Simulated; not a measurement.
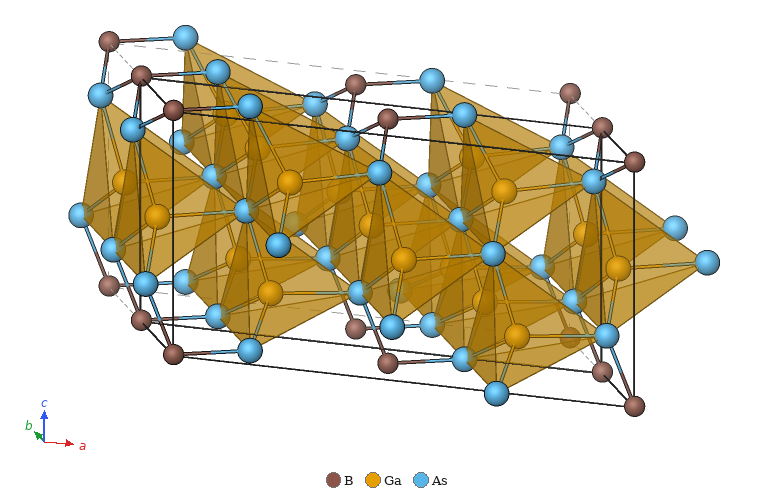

A polyhedral rendering, viewed slightly off an axis. One conventional unit cell is drawn solid; the view covers 1×2×1 cells. Some atoms of the next cells are drawn as well.

Ga3BAs4, space group Cm (No. 8), a = 12.77 Å, b = 3.85 Å, c = 6.70 Å, α = 90.00°, β = 99.59°, γ = 90.00°.

Run with an electronic-structure code, difference of finished runs, DFT, PBE with spin-orbit coupling, plane waves, PAW and these settings: wavefunction cutoff 420 eV.

> Does it come out as a metal, or with a gap?

A semiconductor at this level, with a gap of 0.33 eV.

The structure was taken from a structure type filled with these elements by a generator (whether the compound takes this form wasn't checked). Earlier steps of the study, as a rule a relaxation of our own, may have changed the cell and positions, so they can lie some per cent off the listed ones. The program was used for an electronic-structure calculation on it.
